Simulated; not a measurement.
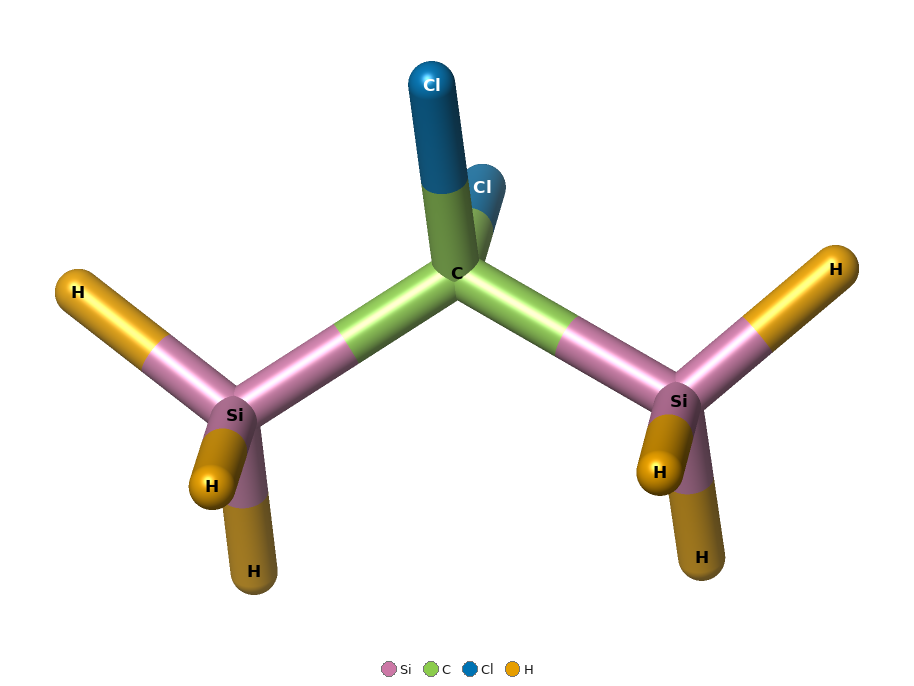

The geometry was computed by an optimisation with PBE0-D4/def2-TZVP. No frequency run is at hand to confirm it as a minimum. Program: an electronic-structure code.

Compare HOMO–LUMO gap (eV), dipole (D), HOMO energy (eV) at these levels: B3LYP-D4/def2-TZVPP; PBE-D4/def2-TZVPP; r2SCAN-D4/def2-TZVPP; ωB97M-V/def2-TZVPP.

| level | HOMO–LUMO gap (eV) | dipole (D) | HOMO energy (eV) |
| --- | --- | --- | --- |
| B3LYP-D4/def2-TZVPP | 6.66 | 1.35 | −7.67 |
| PBE-D4/def2-TZVPP | 4.81 | 1.20 | −6.61 |
| r2SCAN-D4/def2-TZVPP | 5.26 | 1.35 | −6.88 |
| ωB97M-V/def2-TZVPP | 11.24 | 1.35 | −10.10 |

Timing: 4 timed runs behind this (inputs of 11 atoms) needed 3.4 to 18 s of wall time each, on 4 threads of Arm Neoverse V1. The hosts were shared, so the times are rough. The program was a development build.
